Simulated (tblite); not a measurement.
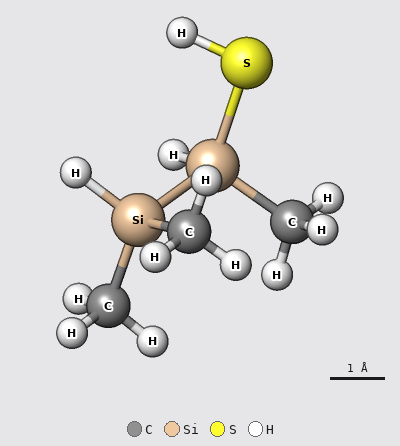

The structure as given in the input (ball-and-stick view, seen at a tilt).

## Geometry relaxation of C3H12SSi2

- system: C3H12SSi2
- method: GFN2-xTB geometry optimisation, gas phase (tblite 0.8.0)

## Input
```
{"job": {"xc": "GFN2-xTB", "basis": "xTB", "kind": "relax"}, "charge": 0, "multiplicity": 1}
C     -1.509700    -1.211100     0.812500
Si    -1.022500     0.439200     0.110800
C     -1.395800     0.557400    -1.683500
Si     1.269300     0.711400     0.395900
C      2.157700    -0.661800    -0.454800
S      1.763800     0.650900     2.490300
H     -1.289600    -1.274500     1.877800
H     -0.997100    -2.025400     0.310400
H     -2.589500    -1.371800     0.695800
H     -1.733500     1.516200     0.856900
H     -1.105100     1.529700    -2.094000
H     -2.483200     0.446500    -1.861300
H     -0.897900    -0.216200    -2.250800
H      1.690100     2.024700    -0.133900
H      3.239900    -0.551100    -0.347700
H      1.873800    -1.641000    -0.057000
H      1.942400    -0.655000    -1.531900
H      1.078000     1.738200     2.852700
```

The first line tells a small driver script what to run in tblite; the rest is the geometry in Å.

Machine: 1 CPU thread, shared host.

Launch command:
```bash
OMP_NUM_THREADS=1 python <driver script> task.json out
```

## The program's output
```
step      E/eV     max force
  0    -523.48120    1.836
  1    -523.58799    0.524
  2    -523.60070    0.258
  3    -523.61174    0.267
  4    -523.62336    0.425
  5    -523.63618    0.415
  6    -523.64462    0.245
  7    -523.64933    0.124
  8    -523.65200    0.152
  9    -523.65498    0.168
 10    -523.65820    0.162
 11    -523.66019    0.089
 12    -523.66108    0.063
 13    -523.66170    0.059
 14    -523.66245    0.075
 15    -523.66318    0.069
 16    -523.66371    0.046
 17    -523.66411    0.043
 18    -523.66455    0.063
 19    -523.66499    0.062
 20    -523.66530    0.038
 21    -523.66530    0.038
 22    -523.66541    0.029
 23    -523.66570    0.027
 24    -523.66580    0.035
 25    -523.66607    0.038
 26    -523.66625    0.039
 27    -523.66649    0.047
 28    -523.66670    0.044
 29    -523.66690    0.038
 30    -523.66707    0.041
 31    -523.66727    0.043
 32    -523.66755    0.047
 33    -523.66790    0.056
 34    -523.66823    0.052
 35    -523.66846    0.038
 36    -523.66867    0.052
 37    -523.66894    0.067
 38    -523.66923    0.056
 39    -523.66944    0.028
 40    -523.66957    0.030
 41    -523.66969    0.033
 42    -523.66985    0.048
 43    -523.67000    0.043
 44    -523.67010    0.023
 45    -523.67017    0.025
 46    -523.67023    0.030
 47    -523.67032    0.030
 48    -523.67040    0.025
 49    -523.67046    0.016
 50    -523.67050    0.019
 51    -523.67055    0.024
 52    -523.67063    0.028
 53    -523.67072    0.028
 54    -523.67082    0.021
 55    -523.67091    0.020
 56    -523.67098    0.025
 57    -523.67106    0.025
 58    -523.67112    0.020
 59    -523.67116    0.014
 60    -523.67119    0.013
 61    -523.67123    0.015
 62    -523.67126    0.016
 63    -523.67129    0.013
 64    -523.67130    0.011
 65    -523.67131    0.009
 66    -523.67133    0.010
 67    -523.67134    0.013
 68    -523.67136    0.013
 69    -523.67138    0.010
 70    -523.67139    0.006
 71    -523.67139    0.005
 72    -523.67139    0.006
 73    -523.67140    0.009
 74    -523.67141    0.010
 75    -523.67141    0.008
 76    -523.67142    0.006
 77    -523.67142    0.004
 78    -523.67143    0.006
 79    -523.67143    0.009
 80    -523.67144    0.012
 81    -523.67145    0.014
 82    -523.67147    0.012
 83    -523.67148    0.009
 84    -523.67149    0.008
 85    -523.67150    0.010
 86    -523.67152    0.011
 87    -523.67153    0.009
 88    -523.67154    0.007
 89    -523.67155    0.008
 90    -523.67155    0.008
 91    -523.67156    0.004
 92    -523.67156    0.004
```

## Trajectory as extended XYZ (Å, eV, eV/Å), 6 of the 12 frames kept, from step=0 to step=92
```
18
Properties=species:S:1:pos:R:3:forces:R:3 step=0 energy=-523.48120
C    -1.5097   -1.2111    0.8125   -0.7640  -0.7030   0.3530
Si   -1.0225    0.4392    0.1108    0.7480   0.9960   1.3490
C    -1.3958    0.5574   -1.6835   -1.0480   0.3640  -1.3200
Si    1.2693    0.7114    0.3959   -1.0540   1.0580   0.0780
C     2.1577   -0.6618   -0.4548    0.8300  -0.8380  -0.6810
S     1.7638    0.6509    2.4903    0.0920   0.2090   0.2960
H    -1.2896   -1.2745    1.8778    0.0080  -0.0400  -0.1340
H    -0.9971   -2.0254    0.3104   -0.0200  -0.0830   0.0340
H    -2.5895   -1.3718    0.6958    0.2920  -0.1100   0.0690
H    -1.7335    1.5162    0.8569   -0.0450  -0.1630  -0.1440
H    -1.1051    1.5297   -2.0940   -0.0540  -0.2930   0.0430
H    -2.4832    0.4465   -1.8613    0.5730   0.0590  -0.0290
H    -0.8979   -0.2162   -2.2508    0.0690  -0.0650  -0.1640
H     1.6901    2.0247   -0.1339    0.2080  -0.1190   0.1440
H     3.2399   -0.5511   -0.3477   -0.1220  -0.1880  -0.0270
H     1.8738   -1.6410   -0.0570    0.1290   0.2060  -0.1110
H     1.9424   -0.6550   -1.5319    0.0420  -0.0440   0.3780
H     1.0780    1.7382    2.8527    0.1170  -0.2460  -0.1330
18
Properties=species:S:1:pos:R:3:forces:R:3 step=16 energy=-523.66371
C    -1.5576   -1.2284    0.8319    0.0050  -0.0020  -0.0050
Si   -1.0447    0.4757    0.1505   -0.0220   0.0220  -0.0150
C    -1.4409    0.5707   -1.7066   -0.0070  -0.0030  -0.0370
Si    1.2526    0.7625    0.3735    0.0360  -0.0060  -0.0020
C     2.2014   -0.6565   -0.4607    0.0170  -0.0370  -0.0090
S     1.8429    0.6856    2.4675    0.0030  -0.0090   0.0090
H    -1.3169   -1.3111    1.8883   -0.0090  -0.0060  -0.0070
H    -1.0265   -2.0230    0.3137   -0.0230  -0.0260   0.0080
H    -2.6219   -1.4173    0.7199    0.0130   0.0170  -0.0040
H    -1.8340    1.5087    0.8480   -0.0240   0.0200   0.0190
H    -1.1346    1.5240   -2.1263    0.0000   0.0130   0.0110
H    -2.5012    0.4542   -1.9074   -0.0100  -0.0120   0.0320
H    -0.9185   -0.2072   -2.2559   -0.0060  -0.0160  -0.0210
H     1.8316    2.0323   -0.0848   -0.0010   0.0210  -0.0290
H     3.2774   -0.5707   -0.3412    0.0030   0.0400   0.0220
H     1.9073   -1.6172   -0.0470   -0.0030  -0.0170   0.0280
H     1.9861   -0.6797   -1.5250    0.0130   0.0180  -0.0050
H     1.0886    1.7039    2.8499    0.0140  -0.0180   0.0060
18
Properties=species:S:1:pos:R:3:forces:R:3 step=33 energy=-523.66790
C    -1.5675   -1.2228    0.8251    0.0010  -0.0010  -0.0040
Si   -1.0398    0.4789    0.1428   -0.0440  -0.0300  -0.0150
C    -1.4579    0.5690   -1.7125    0.0000   0.0030   0.0120
Si    1.2583    0.7633    0.3654    0.0260  -0.0190   0.0290
C     2.2276   -0.6540   -0.4482   -0.0050  -0.0090   0.0030
S     1.8588    0.6671    2.4600   -0.0050   0.0190  -0.0520
H    -1.3267   -1.3115    1.8812   -0.0110   0.0110  -0.0110
H    -1.0536   -2.0298    0.3084   -0.0120   0.0060  -0.0070
H    -2.6355   -1.3931    0.7150    0.0170   0.0130   0.0040
H    -1.8299    1.5100    0.8469    0.0030   0.0050  -0.0020
H    -1.1639    1.5249   -2.1363   -0.0110  -0.0090   0.0120
H    -2.5228    0.4471   -1.8883    0.0230  -0.0060   0.0030
H    -0.9413   -0.2070   -2.2716   -0.0260   0.0080   0.0070
H     1.8139    2.0372   -0.1147    0.0160   0.0010   0.0220
H     3.3005   -0.5521   -0.3091   -0.0180   0.0160  -0.0090
H     1.9363   -1.6133   -0.0282    0.0080  -0.0040   0.0090
H     2.0256   -0.6858   -1.5151    0.0360   0.0020   0.0040
H     1.1090    1.6783    2.8676    0.0010  -0.0070  -0.0030
18
Properties=species:S:1:pos:R:3:forces:R:3 step=58 energy=-523.67112
C    -1.5965   -1.2176    0.8178    0.0010  -0.0020   0.0010
Si   -1.0363    0.4709    0.1350    0.0090   0.0090   0.0020
C    -1.4930    0.5678   -1.7084    0.0000   0.0010  -0.0080
Si    1.2681    0.7445    0.3521    0.0120  -0.0020  -0.0160
C     2.2850   -0.6531   -0.4377   -0.0080  -0.0010   0.0030
S     1.8641    0.6636    2.4454   -0.0040   0.0020   0.0050
H    -1.3462   -1.3170    1.8701    0.0010  -0.0040   0.0030
H    -1.1147   -2.0360    0.2890   -0.0020  -0.0070   0.0000
H    -2.6702   -1.3530    0.7206   -0.0010  -0.0030   0.0040
H    -1.8011    1.5171    0.8461    0.0070   0.0050   0.0080
H    -1.2196    1.5281   -2.1340    0.0040   0.0060   0.0000
H    -2.5603    0.4370   -1.8572   -0.0040  -0.0010  -0.0010
H    -0.9872   -0.2013   -2.2851    0.0020  -0.0040  -0.0050
H     1.8234    2.0226   -0.1186   -0.0090   0.0050   0.0040
H     3.3504   -0.5170   -0.2709   -0.0180   0.0010  -0.0010
H     2.0108   -1.6173   -0.0173    0.0090  -0.0030  -0.0120
H     2.1169   -0.6950   -1.5100    0.0050  -0.0050   0.0110
H     1.0975    1.6621    2.8516   -0.0040   0.0010   0.0000
18
Properties=species:S:1:pos:R:3:forces:R:3 step=75 energy=-523.67141
C    -1.5990   -1.2187    0.8191    0.0010   0.0020   0.0000
Si   -1.0333    0.4678    0.1339    0.0000   0.0000   0.0000
C    -1.4956    0.5694   -1.7085    0.0000   0.0000   0.0020
Si    1.2705    0.7397    0.3490    0.0020  -0.0020  -0.0080
C     2.2923   -0.6551   -0.4381    0.0000  -0.0020   0.0000
S     1.8540    0.6670    2.4462    0.0010   0.0010   0.0030
H    -1.3425   -1.3202    1.8698    0.0010  -0.0010  -0.0020
H    -1.1263   -2.0405    0.2869   -0.0010   0.0010   0.0000
H    -2.6743   -1.3478    0.7292    0.0010   0.0000   0.0030
H    -1.7847    1.5190    0.8532   -0.0010  -0.0040  -0.0030
H    -1.2225    1.5312   -2.1317    0.0000  -0.0010   0.0010
H    -2.5634    0.4393   -1.8550    0.0010   0.0020   0.0000
H    -0.9915   -0.1985   -2.2887    0.0000   0.0020   0.0010
H     1.8193    2.0217   -0.1183    0.0000   0.0010  -0.0020
H     3.3564   -0.5152   -0.2677   -0.0030   0.0010   0.0020
H     2.0215   -1.6218   -0.0217    0.0000   0.0000   0.0000
H     2.1288   -0.6963   -1.5109    0.0000   0.0010   0.0020
H     1.0816    1.6654    2.8417   -0.0020  -0.0010   0.0010
18
Properties=species:S:1:pos:R:3:forces:R:3 step=92 energy=-523.67156
C    -1.5968   -1.2206    0.8220    0.0000   0.0010  -0.0010
Si   -1.0329    0.4649    0.1327   -0.0010   0.0010  -0.0010
C    -1.4958    0.5740   -1.7089   -0.0010   0.0000   0.0000
Si    1.2709    0.7393    0.3427   -0.0010   0.0010   0.0000
C     2.2961   -0.6575   -0.4359   -0.0010   0.0010   0.0020
S     1.8542    0.6766    2.4405    0.0010   0.0010   0.0020
H    -1.3228   -1.3263    1.8679    0.0010   0.0010  -0.0010
H    -1.1387   -2.0443    0.2804    0.0000   0.0020  -0.0030
H    -2.6742   -1.3426    0.7510    0.0000  -0.0010   0.0000
H    -1.7858    1.5147    0.8525    0.0030  -0.0010   0.0010
H    -1.2181    1.5365   -2.1275   -0.0010   0.0000   0.0000
H    -2.5643    0.4501   -1.8556   -0.0010  -0.0010   0.0000
H    -0.9956   -0.1931   -2.2934    0.0000  -0.0020   0.0030
H     1.8159    2.0204   -0.1317    0.0020   0.0000  -0.0010
H     3.3588   -0.5177   -0.2574   -0.0010  -0.0020   0.0000
H     2.0213   -1.6233   -0.0197    0.0010  -0.0010  -0.0010
H     2.1408   -0.7002   -1.5098   -0.0010   0.0000   0.0020
H     1.0582    1.6553    2.8384   -0.0010   0.0000   0.0000
```

## Results in brief

- outcome: converged
- total energy: −523.6716 eV
- wall time: 0.63 s
- peak memory: 0.18 GiB

Hardware: one thread of Intel Xeon Platinum 8581C. The machine was shared with other jobs.
